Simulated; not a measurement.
# H adsorbed on Ta: density of states

H on a (110) slab of Ta, 4 metal layers, three H atoms per 2 × 2 cell. Calculated with the PBE functional (a plane-wave cutoff of 420 eV and 8 × 8 × 1 k-points). Curves are smoothed (Gaussian, σ = 0.15 eV).

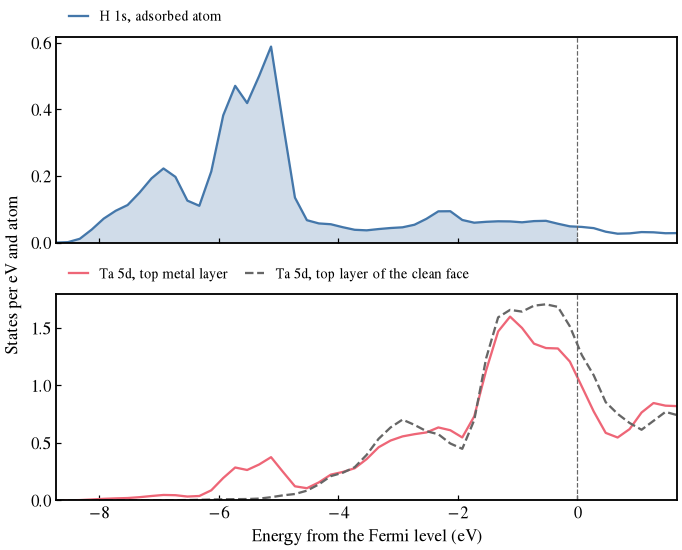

The filled H 1s states hold 1.2 electrons and peak at −5.1 eV. Counted from −8.7 eV up, the filled Ta 5d states of the top metal layer are centred at −2.0 eV, against −1.5 eV without H. The work function is 4.43 eV, against 4.79 eV for the clean face.

The run has no spin–orbit coupling, which matters for Ta.

Wall times of the underlying runs (PBE, cutoff 420 eV), all on 4 threads of Arm Neoverse V1, shared host:

| run | formula | atoms | k-mesh | wall time |
| --- | --- | --- | --- | --- |
| relaxation of atoms and DOS | Ta | 4 | 16×16×1 | 34 s |
| SCF, states at listed k-points and DOS | Ta16H3 | 19 | 8×8×1 | 5.8 min |
